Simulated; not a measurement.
System: the americium ion Am⁵¹⁺, configuration [Kr] 4d8 (high spin). Computed with the in-house radial solver: scalar-relativistic Kohn-Sham, BLYP, spin-polarised, spherical densities, finite nucleus.

```
Z 95
configuration [Kr] 4d8 5s0 5p0
relativity scalar-relativistic
functional b88,lyp
spin polarised
nucleus finite rms 5.9048 fm
c 137.035999084
```

Wanted: the radial spin density.

The curve integrates to 2 unpaired electrons, held by 4d (+2). Its largest value, 8.81 electrons/bohr, lies near r = 0.29 bohr. Regions of the opposite sign are negligible.

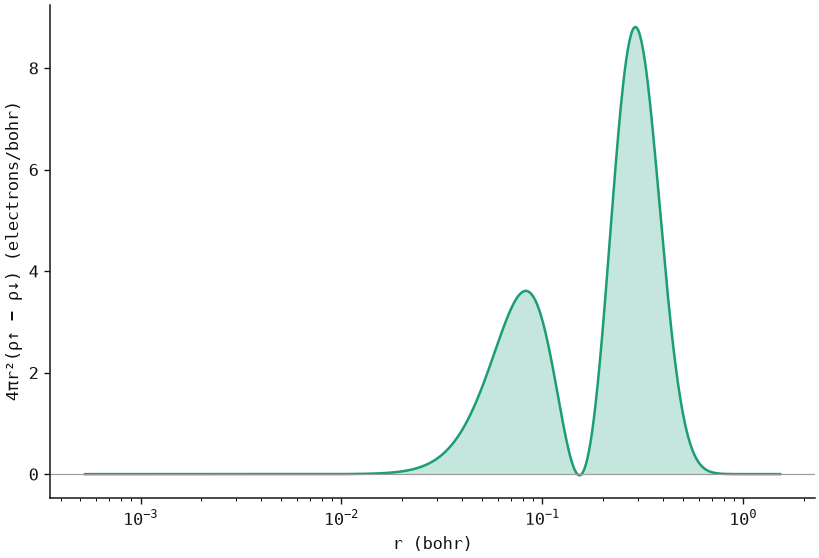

The run behind this took 0.28 s of wall time on one thread (processor not recorded).
